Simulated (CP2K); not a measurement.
**B3LYP/6-31G(d) (spherical functions) run of CH2BF3O (SMILES OC(F)B(F)F)**

Aim: the vertical ionisation energy of CH2BF3O at B3LYP/6-31G* (spherical functions), from 2 runs. 

The results are computed with CP2K 2026.2.

2 further runs of the same task are left out: 2 set aside as unsound or not needed.

## (1) The molecule

CH2BF3O: 8 atoms, total charge 0, spin state singlet. SMILES: `OC(F)B(F)F`. The coordinates come from a PBE0-D4/def2-TZVP relaxation. This is one conformer, not always the lowest.

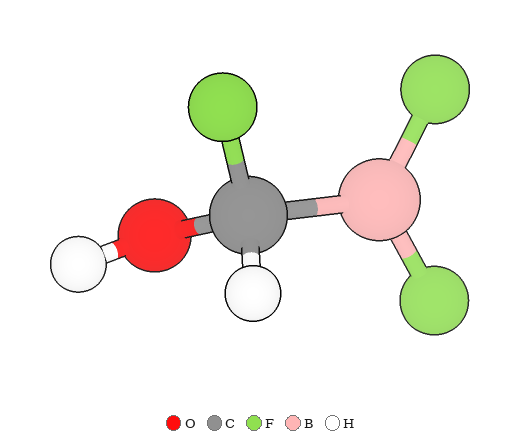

Viewed from a chosen angle; oxygen red, carbon grey, fluorine green, boron pink, hydrogen white.

## (2) A single-point energy at B3LYP/6-31G(d) (spherical functions)

Contents of molecule.inp:

```
&GLOBAL
  PROJECT_NAME molecule
  RUN_TYPE ENERGY
  PRINT_LEVEL MEDIUM
&END GLOBAL
&FORCE_EVAL
  METHOD Quickstep
  &DFT
    BASIS_SET_FILE_NAME ./6_31gs.basis
    POTENTIAL_FILE_NAME POTENTIAL
    &QS
      METHOD GAPW
      EPS_DEFAULT 1.0E-10
    &END QS
    &MGRID
      CUTOFF 280
      REL_CUTOFF 50
      NGRIDS 4
    &END MGRID
    &POISSON
      PERIODIC NONE
      POISSON_SOLVER MULTIPOLE
    &END POISSON
    &SCF
      SCF_GUESS ATOMIC
      EPS_SCF 1.0E-07
      MAX_SCF 150
      ADDED_MOS 10
      &DIAGONALIZATION
        ALGORITHM STANDARD
      &END DIAGONALIZATION
      &MIXING
        METHOD DIRECT_P_MIXING
        ALPHA 0.4
      &END MIXING
    &END SCF
    &XC
      &XC_FUNCTIONAL
        &HYB_GGA_XC_B3LYP
        &END HYB_GGA_XC_B3LYP
      &END XC_FUNCTIONAL
      &HF
        FRACTION 0.2
        &SCREENING
          EPS_SCHWARZ 1.0E-10
        &END SCREENING
        &MEMORY
          MAX_MEMORY 1050
        &END MEMORY
      &END HF
    &END XC
    &PRINT
      &MOMENTS
        PERIODIC F
        REFERENCE COM
        MAX_MOMENT 1
      &END MOMENTS
      &MO ON
        ENERGIES T
        OCCUPATION_NUMBERS T
        NDIGITS 6
        &EACH
          QS_SCF 0
        &END EACH
        ADD_LAST NUMERIC
      &END MO
      &LOWDIN ON
      &END LOWDIN
      &HIRSHFELD OFF
      &END HIRSHFELD
    &END PRINT
  &END DFT
  &SUBSYS
    &CELL
      ABC 9.4 10.9 9.7
      PERIODIC NONE
    &END CELL
    &COORD
      O     -0.197300    -1.323900     0.466200
      C      0.446500    -0.164100     0.086400
      F      1.166700     0.362800     1.146700
      B     -0.673500     0.866000    -0.392200
      F     -1.258000     0.689100    -1.556000
      F     -1.023000     1.898300     0.333000
      H      0.445400    -2.033100     0.566400
      H      1.185400    -0.352200    -0.706200
    &END COORD
    &TOPOLOGY
      &CENTER_COORDINATES
      &END CENTER_COORDINATES
    &END TOPOLOGY
    &KIND O
      BASIS_SET 6-31Gs
      POTENTIAL ALL
      LEBEDEV_GRID 194
      RADIAL_GRID 100
    &END KIND
    &KIND C
      BASIS_SET 6-31Gs
      POTENTIAL ALL
      LEBEDEV_GRID 194
      RADIAL_GRID 100
    &END KIND
    &KIND F
      BASIS_SET 6-31Gs
      POTENTIAL ALL
      LEBEDEV_GRID 194
      RADIAL_GRID 100
    &END KIND
    &KIND B
      BASIS_SET 6-31Gs
      POTENTIAL ALL
      LEBEDEV_GRID 194
      RADIAL_GRID 100
    &END KIND
    &KIND H
      BASIS_SET 6-31Gs
      POTENTIAL ALL
      LEBEDEV_GRID 194
      RADIAL_GRID 100
    &END KIND
  &END SUBSYS
&END FORCE_EVAL
```

The run is started by

```console
OMP_NUM_THREADS=1 cp2k.psmp -i molecule.inp -o molecule.out
```

The log of the run:

```text
CP2K| version string:                                       CP2K version 2026.2
[...]
 GLOBAL| Method name                                                        CP2K
[...]
 GLOBAL| Run type                                                         ENERGY
[...]
 DFT| Spin restricted Kohn-Sham (RKS) calculation                            RKS
 DFT| Multiplicity                                                             1
[...]
 DFT| Charge                                                                   0
[...]
 FUNCTIONAL| HYB_GGA_XC_B3LYP:
[...]
 QS| Method:                                                                GAPW
[...]
 QS| Density cutoff [a.u.]:                                                140.0
[...]
 QS| Relative density cutoff [a.u.]:                                        25.0
[...]
                             - Atoms:                                          8
[...]
                             - Spherical basis functions:                     88
[...]
 Number of electrons:                                                         48
[...]
     1 P_Mix/Diag. 0.40E+00    4.2     0.83775889      -439.8323850429 -4.40E+02
[...]
    14 DIIS/Diag.  0.26E-06    1.1     0.00000008      -439.0038334657 -1.71E-13
  *** SCF run converged in    14 steps ***
[...]
  Overlap energy of the core charge distribution:               0.00001359488562
  Self energy of the core charge distribution:               -434.78632162786010
  Core Hamiltonian energy:                                    -32.80452838359810
  Hartree energy:                                             100.11092889874793
  Exchange-correlation energy:                                -14.73218952626810
  Hartree-Fock Exchange energy:                                -9.67340972616426
[...]
                     Mulliken Population Analysis
 #  Atom  Element  Kind  Atomic population                           Net charge
       1     O        1          8.617653                             -0.617653
       2     C        2          5.721005                              0.278995
       3     F        3          9.343032                             -0.343032
       4     B        4          4.406841                              0.593159
       5     F        3          9.227704                             -0.227704
       6     F        3          9.216815                             -0.216815
       7     H        5          0.586225                              0.413775
       8     H        5          0.880725                              0.119275
 # Total charge                             48.000000                 -0.000000
[...]
  Dipole moment [Debye]
    X=  0.1311109E+01 Y= -0.1491402E+01 Z= -0.1002774E+01  Total=      2.2245995
 ENERGY| Total FORCE_EVAL ( QS ) energy [hartree]           -439.003833465659739
[...]
```

Wall time 19 s (1 thread of Arm Neoverse V2, shared host); peak memory 0.61 GiB.

## (3) The doublet cation

Contents of job.inp:

```
&GLOBAL
  PROJECT_NAME job
  RUN_TYPE ENERGY
  PRINT_LEVEL MEDIUM
&END GLOBAL

&FORCE_EVAL
  METHOD QS
  &DFT
    BASIS_SET_FILE_NAME ./6_31gs.basis
    POTENTIAL_FILE_NAME POTENTIAL
    CHARGE 1
    MULTIPLICITY 2
    UNRESTRICTED_KOHN_SHAM T
    &QS
      METHOD GAPW
      EPS_DEFAULT 1.0E-10
    &END QS
    &MGRID
      CUTOFF 280
      REL_CUTOFF 50
      NGRIDS 4
    &END MGRID
    &POISSON
      PERIODIC NONE
      POISSON_SOLVER MULTIPOLE
    &END POISSON
    &SCF
      SCF_GUESS ATOMIC
      EPS_SCF 1.0E-06
      MAX_SCF 40
      &OT
        MINIMIZER CG
        PRECONDITIONER FULL_ALL
      &END OT
      &OUTER_SCF
        EPS_SCF 1.0E-06
        MAX_SCF 8
      &END OUTER_SCF
    &END SCF
    &XC
      &XC_FUNCTIONAL
        &HYB_GGA_XC_B3LYP
        &END HYB_GGA_XC_B3LYP
      &END XC_FUNCTIONAL
      &HF
        FRACTION 0.2
        &SCREENING
          EPS_SCHWARZ 1.0E-10
        &END SCREENING
        &MEMORY
          MAX_MEMORY 1050
        &END MEMORY
      &END HF
    &END XC
    &PRINT
      &MOMENTS
        PERIODIC F
        REFERENCE COM
        MAX_MOMENT 1
      &END MOMENTS
      &MO_CUBES
        NLUMO 5
        NHOMO -1
        WRITE_CUBE F
      &END MO_CUBES
      &LOWDIN ON
      &END LOWDIN
      &HIRSHFELD OFF
      &END HIRSHFELD
    &END PRINT
  &END DFT
  &SUBSYS
    &CELL
      ABC 9.4 10.9 9.7
      PERIODIC NONE
    &END CELL
    &COORD
      O     -0.197300    -1.323900     0.466200
      C      0.446500    -0.164100     0.086400
      F      1.166700     0.362800     1.146700
      B     -0.673500     0.866000    -0.392200
      F     -1.258000     0.689100    -1.556000
      F     -1.023000     1.898300     0.333000
      H      0.445400    -2.033100     0.566400
      H      1.185400    -0.352200    -0.706200
    &END COORD
    &TOPOLOGY
      &CENTER_COORDINATES
      &END CENTER_COORDINATES
    &END TOPOLOGY
    &KIND O
      BASIS_SET 6-31Gs
      POTENTIAL ALL
      LEBEDEV_GRID 194
      RADIAL_GRID 100
    &END KIND
    &KIND C
      BASIS_SET 6-31Gs
      POTENTIAL ALL
      LEBEDEV_GRID 194
      RADIAL_GRID 100
    &END KIND
    &KIND F
      BASIS_SET 6-31Gs
      POTENTIAL ALL
      LEBEDEV_GRID 194
      RADIAL_GRID 100
    &END KIND
    &KIND B
      BASIS_SET 6-31Gs
      POTENTIAL ALL
      LEBEDEV_GRID 194
      RADIAL_GRID 100
    &END KIND
    &KIND H
      BASIS_SET 6-31Gs
      POTENTIAL ALL
      LEBEDEV_GRID 194
      RADIAL_GRID 100
    &END KIND
  &END SUBSYS
&END FORCE_EVAL
```

The run is started by

```console
OMP_NUM_THREADS=1 cp2k.psmp -i job.inp -o job.out
```

The log of the run:

```text
CP2K| version string:                                       CP2K version 2026.2
[...]
 GLOBAL| Method name                                                        CP2K
[...]
 GLOBAL| Run type                                                         ENERGY
[...]
 DFT| Spin unrestricted (spin-polarized) Kohn-Sham calculation               UKS
 DFT| Multiplicity                                                             2
[...]
 DFT| Charge                                                                   1
[...]
 FUNCTIONAL| HYB_GGA_XC_B3LYP:
[...]
 QS| Method:                                                                GAPW
[...]
 QS| Density cutoff [a.u.]:                                                140.0
[...]
 QS| Relative density cutoff [a.u.]:                                        25.0
[...]
                             - Atoms:                                          8
[...]
                             - Spherical basis functions:                     88
[...]
 Number of electrons:                                                         24
[...]
     1 OT CG       0.15E+00    5.0     0.18276461      -416.2159104165 -4.16E+02
[...]
    30 OT CG       0.48E+00    1.9     0.00000080      -438.5826641444 -1.39E-09
  *** SCF run converged in    30 steps ***
[...]
  Overlap energy of the core charge distribution:               0.00001359488562
  Self energy of the core charge distribution:               -434.78632162786010
  Core Hamiltonian energy:                                    -33.52043722613740
  Hartree energy:                                             100.90847031311189
  Exchange-correlation energy:                                -14.38868216004456
  Hartree-Fock Exchange energy:                                -9.56606093115522
[...]
                     Mulliken Population Analysis
 #  Atom  Element  Kind  Atomic population (alpha,beta) Net charge  Spin moment
       1     O        1         4.354159     4.071695    -0.425854     0.282465
       2     C        2         2.944327     2.799505     0.256168     0.144821
       3     F        3         4.683692     4.460260    -0.143953     0.223432
       4     B        4         2.182097     2.095305     0.722598     0.086792
       5     F        3         4.597126     4.540822    -0.137947     0.056304
       6     F        3         4.588271     4.543519    -0.131790     0.044752
       7     H        5         0.251887     0.234007     0.514106     0.017880
       8     H        5         0.398441     0.254887     0.346672     0.143555
 # Total charge and spin       24.000000    23.000000     1.000000     1.000000
[...]
  Dipole moment [Debye]
    X=  0.3519967E+01 Y= -0.4153853E+01 Z= -0.4854675E+00  Total=      5.4662912
[...]
 HOMO - LUMO gap [eV] :    2.213374
 ENERGY| Total FORCE_EVAL ( QS ) energy [hartree]           -438.582664144434659
[...]
```

Wall time 3.7 min (1 thread of Arm Neoverse V2, shared host); peak memory 0.73 GiB.

## (4) Summary of results

Level: B3LYP/6-31G* (spherical functions).

| quantity | value |
| --- | --- |
| singlet CH2BF3O: total energy | -439.00383 Eh |
| singlet CH2BF3O: dipole moment | 2.22 D |
| singlet CH2BF3O: HOMO energy | -8.49 eV |
| singlet CH2BF3O: LUMO energy | -0.24 eV |
| singlet CH2BF3O: HOMO–LUMO gap | 8.26 eV |
| doublet cation: total energy | -438.58266 Eh |
| doublet cation: HOMO energy (highest over α and β) | -16.61 eV |
| doublet cation: LUMO energy (lowest over α and β) | -14.40 eV |
| doublet cation: ⟨S²⟩ | 0.753 |
| vertical ionisation energy (to the doublet cation) | 11.461 eV |

In words: Removing an electron at fixed nuclei costs 11.46 eV (1106 kJ/mol). −ε(HOMO) before ionisation, 8.49 eV, is 2.97 eV below this ionisation energy.
